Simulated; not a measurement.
Geometry relaxation of HfNH₅Cl₂O₂ (part 1 of 2)

The run: geometry relaxation of HfNH₅Cl₂O₂. Method and program: RKS PBE0-D4/def2-SVP.

The input holds or restrains some coordinates. It belongs to a series of runs on one base structure; here: pulled along the bonds that form and break, towards end A. Figures and captions count atoms from 1; the log counts them from 0 in places.

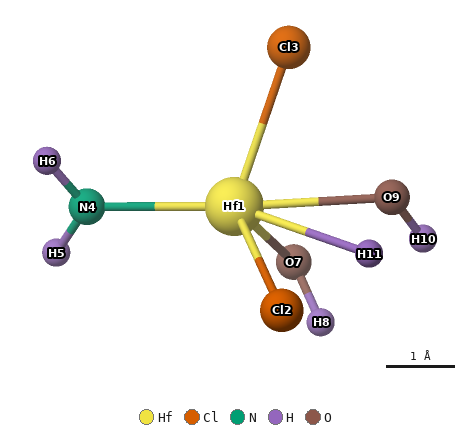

Figure 1. The starting structure (ball-and-stick view, seen at a tilt; atoms are numbered from 1 in the order of the input). Sticks mark near contacts.

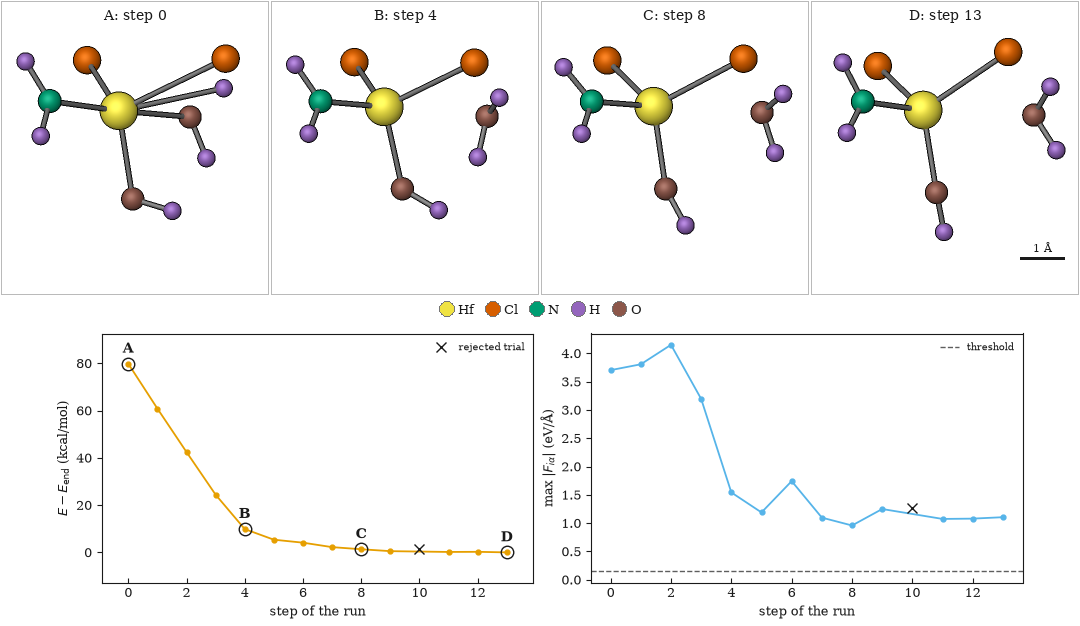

Figure 2. Frames of the restrained relaxation (ball-and-stick view, seen at a tilt) above the curves, on which the letters mark them (the first geometry is step 0 here and step 1 in the log).

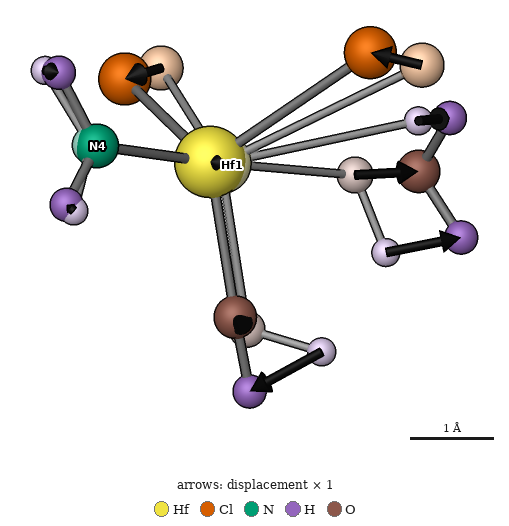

Figure 3. Start (faint) and end (solid) with the displacements as black arrows, at true length (ball-and-stick view, seen at a tilt). The two geometries are laid on each other by the best rigid fit. Over 13 geometry steps the energy falls by 79.8 kcal/mol. The largest force component goes from 3.7 to 1.1 eV/Å. The line search rejected the trial step at point 10 (counted from 0) and went back. H8 moves most after the best rigid fit: 1.02 Å. Largest moves by element: H 1.02 Å, O 0.80 Å, Cl 0.64 Å, Hf 0.18 Å, N 0.08 Å. Among the contacts that change: Hf1–O9 2.370 → 3.257 Å, Hf1–H11 2.546 → 3.272 Å, O9–H11 1.425 → 0.984 Å, Hf1–Cl2 2.870 → 2.488 Å. New bonds form: O9–H11 (1.43 → 0.98 Å). Bonds break: Hf1–O9 (2.37 → 3.26 Å). Among the angles that change: Hf1–O7–H8 109.5° → 165.7°, H5–N4–H6 120.0° → 108.7°, Hf1–N4–H5 120.0° → 128.5°. (Atoms are counted from 1 in the order of the input.)

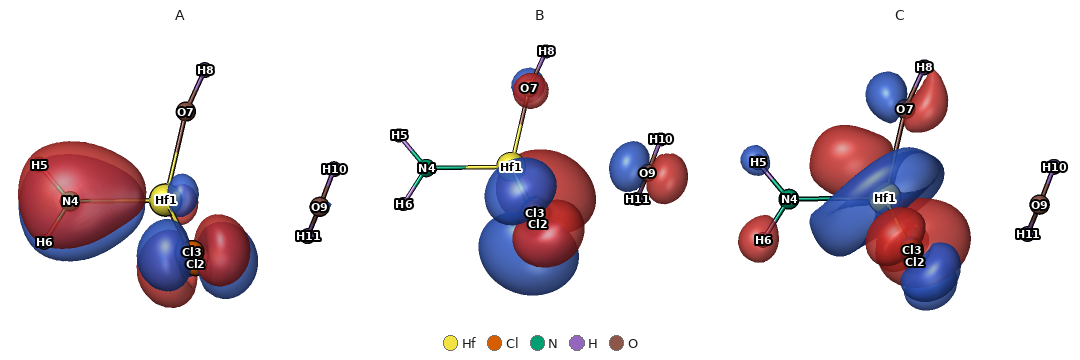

Figure 4. Three frontier orbitals at ±0.1 Å⁻³ᐟ² (blue and red are the two phases). B is the HOMO−1 (−8.58 eV). A is the HOMO (−7.73 eV). C is the LUMO (−0.71 eV). Its weight (Hirshfeld) is mainly on Hf1 (70 %) and Cl3 (10 %). The HOMO–LUMO gap is 7.02 eV between the orbital energies.

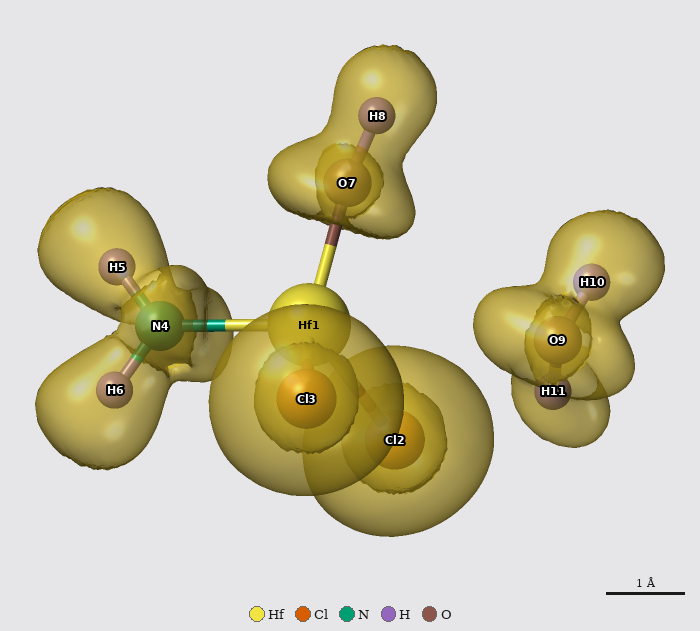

Figure 5. Isosurface of the ELF at 0.75 (yellow), seen face on. Core shells and regions of very low density are left out. Values along the shortest contacts: Hf1···O9 (3.26 Å): the ELF is only about 0 between them. Hf–O (1.91 Å): the ELF peaks at about 0.80 in the valence shell of O, 0.5 Å from its nucleus, and drops to about 0.20 between the two atoms.

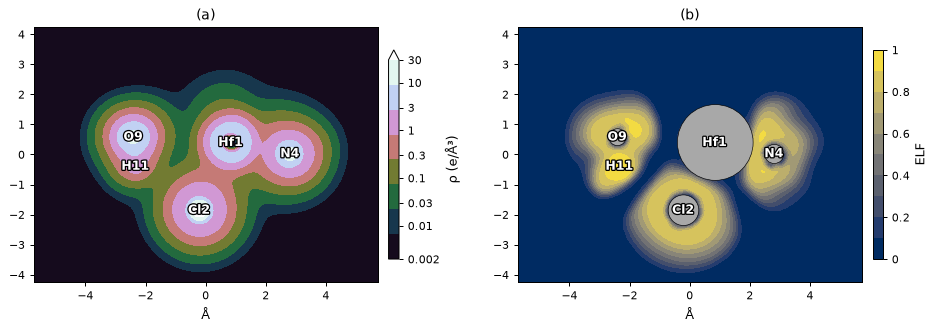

Figure 6. (a) total electron density; (b) ELF on the plane of atoms Cl2, Hf1 and N4. Grey discs, where drawn, cover atomic cores. Atoms in the plane: Hf, Cl, N, O and H. Hf1···O9 (3.26 Å): ρ at the midpoint is about 0.05 e/Å³; the ELF is only about 0 between them.

These pictures come from the run below.

**Input file**
```yaml
crystal:
  periodic: [false, false, false]
  atoms:
    - { symbol: Hf, position_ang: [0.0, 0.0, 0.0] }
    - { symbol: Cl, position_ang: [0.0, 0.0, 2.87] }
    - { symbol: Cl, position_ang: [2.3764, 0.0, -0.8392] }
    - { symbol: "N", position_ang: [-1.0409, 1.8034, -0.7359] }
    - { symbol: H, position_ang: [-2.061, 1.7482, -1.0186] }
    - { symbol: H, position_ang: [-0.5204, 2.7241, -0.8065] }
    - { symbol: O, position_ang: [-0.975, -1.6891, -0.6893] }
    - { symbol: H, position_ang: [-1.4296, -2.1548, 0.0831] }
    - { symbol: O, position_ang: [1.237, -1.8784, 0.7473] }
    - { symbol: H, position_ang: [0.6706, -2.7104, 0.6628] }
    - { symbol: H, position_ang: [0.8649, -1.3134, 2.002] }
basis:
  gaussian: { orbitals: def2-SVP }
hamiltonian:
  xc: pbe0
  dispersion: d4
relax:
  f_tol: 0.15
  max_steps: 25
  restrain:
    - { distance: [0, 8], at: 3.27, k: 30.0 }
    - { distance: [10, 1], at: 2.57, k: 30.0 }
    - { distance: [0, 1], at: 2.52, k: 30.0 }
    - { distance: [10, 8], at: 1.01, k: 30.0 }
output:
  orbitals: {}
```

Command:
```bash
dft run input.yaml --threads 4 --pin off --max-ram 5120MiB --backend cpu --events-out ev --progress --plain --runs-dir out
```

**Log**
```
The last accepted step is kept in [file] (removed where the run ends without a failure and the disk answers)
Engine: dft, aarch64-unknown-linux-gnu
Functional definition: PBE0
  parameter a = 0.25
  parameter kappa = 0.804
  parameter beta = 0.06672455060314922
  exchange = (1 - a)*pbe_x(kappa = kappa, mu = beta*pi^2/3) + a*exact_x
  correlation = pbe_c(beta = beta)
1404 factors; integrals over basis functions are off by at most 5.2e-4 eV
mean field evaluation 1: about -31979.1028 eV, gradient 8.8e1 eV
mean field evaluation 2: about -31792.2585 eV, gradient 2.9e2 eV
mean field evaluation 4: about -31994.0327 eV, gradient 2.0e1 eV
mean field evaluation 8: about -31994.9315 eV, gradient 6.1e-1 eV
mean field evaluation 16: about -31994.9326 eV, gradient 5.3e-5 eV
mean field -31994.93264816 eV, -1175.7920878756 hartree, gradient 5.4e-5 eV, S^2 0.000000; 0 other end points of the search recorded, 0 dependent functions left out
the calculation of the forces begins
reference -31994.93271134 eV, -1175.7920901973 hartree; 37, 37 occupied and 98, 98 virtual orbitals, 1404 factors
relax step   1: F+E_penalty+E_count = -31995.16063595 eV  Δ(F+E_penalty+E_count) = +0.000e0 eV  max|allowed force component| = 3.703e0 eV/Å  E_restraint = 25.55650212 eV  max|allowed force component, restraints' pulls added| = 2.474e1 eV/Å  Δτ_max = 0.0000 Å  (30 SCF iters, accepted)
  distance Hf 0 - O 8 = 2.3700 Å
  distance H 10 - Cl 1 = 1.7962 Å
  distance Hf 0 - Cl 1 = 2.8700 Å
  distance H 10 - O 8 = 1.4255 Å
these checks for a lower state are left out or cut short: starts, cluster_reference, orbital_swaps, neighbouring_geometries, increment
1404 factors; integrals over basis functions are off by at most 5.7e-4 eV
mean field -31995.76029877 eV, -1175.8225034747 hartree, gradient 1.7e-5 eV, S^2 0.000000; 0 other end points of the search recorded, 0 dependent functions left out
[... from here on the field's lines of each further geometry are left out, up to the last ...]
relax step   2: F+E_penalty+E_count = -31995.98390568 eV  Δ(F+E_penalty+E_count) = -8.233e-1 eV  max|allowed force component| = 3.806e0 eV/Å  E_restraint = 11.13918040 eV  max|allowed force component, restraints' pulls added| = 1.633e1 eV/Å  Δτ_max = 0.1949 Å  (37 SCF iters, accepted)
relax step   3: F+E_penalty+E_count = -31996.78129834 eV  Δ(F+E_penalty+E_count) = -7.974e-1 eV  max|allowed force component| = 4.150e0 eV/Å  E_restraint = 3.48649406 eV  max|allowed force component, restraints' pulls added| = 8.311e0 eV/Å  Δτ_max = 0.1948 Å  (37 SCF iters, accepted)
relax step   4: F+E_penalty+E_count = -31997.56432520 eV  Δ(F+E_penalty+E_count) = -7.830e-1 eV  max|allowed force component| = 3.195e0 eV/Å  E_restraint = 0.57639384 eV  max|allowed force component, restraints' pulls added| = 5.388e0 eV/Å  Δτ_max = 0.1948 Å  (38 SCF iters, accepted)
relax step   5: F+E_penalty+E_count = -31998.19509696 eV  Δ(F+E_penalty+E_count) = -6.308e-1 eV  max|allowed force component| = 1.542e0 eV/Å  E_restraint = 0.04497963 eV  max|allowed force component, restraints' pulls added| = 1.358e0 eV/Å  Δτ_max = 0.1914 Å  (35 SCF iters, accepted)
relax step   6: F+E_penalty+E_count = -31998.38991352 eV  Δ(F+E_penalty+E_count) = -1.948e-1 eV  max|allowed force component| = 1.189e0 eV/Å  E_restraint = 0.03387961 eV  max|allowed force component, restraints' pulls added| = 4.606e-1 eV/Å  Δτ_max = 0.1998 Å  (37 SCF iters, accepted)
relax step   7: F+E_penalty+E_count = -31998.44464418 eV  Δ(F+E_penalty+E_count) = -5.473e-2 eV  max|allowed force component| = 1.742e0 eV/Å  E_restraint = 0.02705905 eV  max|allowed force component, restraints' pulls added| = 1.418e0 eV/Å  Δτ_max = 0.1950 Å  (31 SCF iters, accepted)
relax step   8: F+E_penalty+E_count = -31998.52639488 eV  Δ(F+E_penalty+E_count) = -8.175e-2 eV  max|allowed force component| = 1.098e0 eV/Å  E_restraint = 0.02734365 eV  max|allowed force component, restraints' pulls added| = 3.254e-1 eV/Å  Δτ_max = 0.2000 Å  (37 SCF iters, accepted)
relax step   9: F+E_penalty+E_count = -31998.56525393 eV  Δ(F+E_penalty+E_count) = -3.886e-2 eV  max|allowed force component| = 9.587e-1 eV/Å  E_restraint = 0.02805060 eV  max|allowed force component, restraints' pulls added| = 2.591e-1 eV/Å  Δτ_max = 0.2000 Å  (31 SCF iters, accepted)
relax step  10: F+E_penalty+E_count = -31998.60023593 eV  Δ(F+E_penalty+E_count) = -3.498e-2 eV  max|allowed force component| = 1.250e0 eV/Å  E_restraint = 0.02984771 eV  max|allowed force component, restraints' pulls added| = 2.717e-1 eV/Å  Δτ_max = 0.1999 Å  (31 SCF iters, accepted)
relax step  11: F+E_penalty+E_count = -31998.55214721 eV  Δ(F+E_penalty+E_count) = +4.809e-2 eV  max|allowed force component| = 1.262e0 eV/Å  E_restraint = 0.01544614 eV  max|allowed force component, restraints' pulls added| = 1.262e0 eV/Å  Δτ_max = 0.1950 Å  (31 SCF iters, rejected (line search))
relax step  12: F+E_penalty+E_count = -31998.61487699 eV  Δ(F+E_penalty+E_count) = -1.464e-2 eV  max|allowed force component| = 1.074e0 eV/Å  E_restraint = 0.02725079 eV  max|allowed force component, restraints' pulls added| = 9.475e-2 eV/Å  Δτ_max = 0.0975 Å  (32 SCF iters, accepted)
relax step  13: F+E_penalty+E_count = -31998.61247568 eV  Δ(F+E_penalty+E_count) = +2.401e-3 eV  max|allowed force component| = 1.080e0 eV/Å  E_restraint = 0.02262664 eV  max|allowed force component, restraints' pulls added| = 5.650e-1 eV/Å  Δτ_max = 0.0972 Å  (30 SCF iters, accepted)
the calculation of the forces begins
reference -31998.39718667 eV, -1175.9194073174 hartree; 37, 37 occupied and 98, 98 virtual orbitals, 1404 factors
```

Timing: the PBE0-D4/def2-SVP relaxation behind this (11 atoms in its input) took 46 s of wall time on 4 threads of Arm Neoverse V1, with a peak memory of 0.38 GiB. The host was shared, so the time is rough. The program was a development build.
